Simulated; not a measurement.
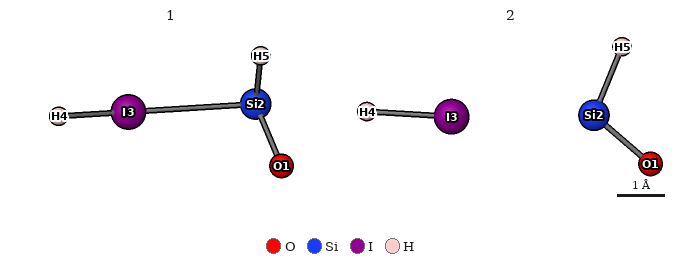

Two geometries of SiH2OI (charge −1), drawn at one scale. One is the start of a relaxation, the other its converged end. The picture is a ball-and-stick view, seen face on.

Theory: RKS PBE-D4/def2-SVPD. Settings: force threshold 0.03 eV/Å; at most 250 steps.

**Which geometry has the lower energy?**

Structure 2 is the relaxed one. The largest moves after the best rigid fit, 0.76 Å, are those of O1 and H4. Largest moves by element: H 0.76 Å, O 0.76 Å, Si 0.71 Å, I 0.53 Å. Some distances before and after: Si2–I3 2.745 → 3.036 Å, O1–Si2 1.716 → 1.597 Å, I3–H4 1.700 → 1.812 Å, Si2–H5 1.536 → 1.591 Å. Bond angles that change, for instance: O1–Si2–H5 94.7° → 109.0°. The energy falls by 79.7 kJ/mol in 11 accepted moves (12 points after the start). Largest force component: 2.5 eV/Å at the start, 0.021 eV/Å at the end. The line search rejected the trial step at point 6 of the run, counted from 0. The run took 23 s on 2 threads of Arm Neoverse V1 (shared host).
